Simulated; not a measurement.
# Zone-centre vibrations of YI₃

YI₃, cubic, space group Pm3̄m (No. 221); a = 5.879 Å. Zone-centre modes computed with LDA by linear response, at the computed lattice constants. Each line is drawn with a width of 6 cm⁻¹, chosen for the plot; the lines are those of transverse modes, and the longitudinal ones of polar modes lie higher.

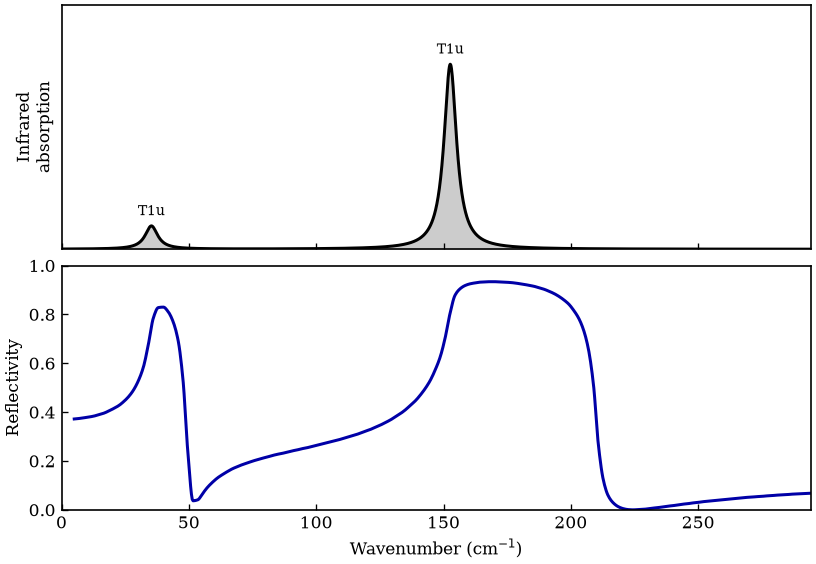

The primitive cell has four atoms, so there are 9 optical modes at the zone centre; they fall on three frequencies. The strongest infrared line is the T1u one at 152.7 cm⁻¹. The crystal has a centre of inversion, so no mode shows in both spectra. The mode at 24 cm⁻¹ has next to no strength in either spectrum. The vibrations raise the dielectric constant from 4.41 (electrons alone) to 16.84. More than 80 % of the light is reflected from about 35 to 40 cm⁻¹ and from about 150 to 200 cm⁻¹: reststrahlen bands. The reflectivity treats each mode as an oscillator whose damping is assumed to be 2 % of its frequency. Away from the zone centre this structure has imaginary frequencies with LDA, so it isn't stable at this level.

```
frequency (cm⁻¹)  modes  symmetry  infrared (strongest = 100)
            24.0      3       T2u                           0
            35.3      3       T1u                          13
           152.7      3       T1u                         100
```

The structure was drawn up for calculations; no measured crystal of this kind stands behind it.

Measured cost: 3.7 min on 4 threads of Arm Neoverse V2, shared host (DFPT phonons and Raman tensors, LDA, YI3, 4 atoms, k-mesh 4×4×4, cutoff 420 eV).
